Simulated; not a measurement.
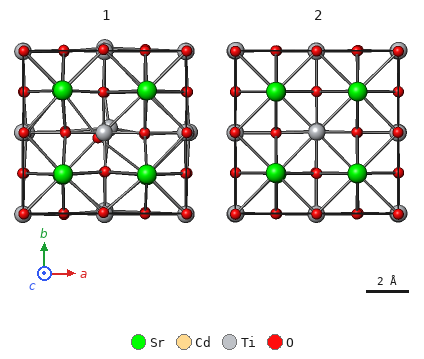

Two geometries of a defect cell of composition Sr7CdTi8O23 (cell charge −1), drawn at one scale. One is the start of a relaxation, the other its converged end. A ball-and-stick model of the cell of the calculation (origin shifted), seen along the c axis.

Level of theory: DFT, PBEsol, PAW, plane waves. (plane-wave cutoff 420 eV; k-point mesh 1 × 1 × 1; mesh shifted by (0.25, 0.25, 0.25); collinear spin; atoms relaxed in a fixed cell; force threshold 0.03 eV/Å; at most 80 steps)

### Which geometry has the lower energy?

Structure 1 is the relaxed one. The atom that moves furthest is an O atom (0.43 Å roughly along [−1 −1 0]). By element the largest moves are O 0.43 Å, Ti 0.34 Å, Sr 0.16 Å, Cd 0.10 Å. The cell stays as it was. Near-neighbour distances that change, for instance: Cd–Ti 3.363 → 2.931 Å, O–Sr 2.695 → 3.116 Å, Sr–Ti 3.430 → 3.817 Å, Cd–O 2.768 → 3.138 Å. Among the angles between lasting bonds that change: Ti–O–Ti 178.8° → 145.6°, O–Ti–O 90.4° → 120.4°, Ti–O–Ti 178.5° → 149.3°. Over 15 accepted moves (19 points after the start) the energy falls by 0.817 eV per cell of the calculation. The largest force component goes from 1.4 to 0.016 eV/Å. The line search rejected the trial steps at points 6, 10, 13 of the run. 1 step only repeated the SCF at the same geometry. The program noted that the starting moments weren't kept. The run took 56 s on 1 × NVIDIA H100 80GB HBM3 with 4 threads of AMD EPYC 7R13 Processor, peak memory 1.3 GiB.

Limits of the set-up: the periodic images lie only 7.8 Å apart, so the values are limited by the cell's size; the cell is charged, on a uniform background, and energies carry no finite-size correction.
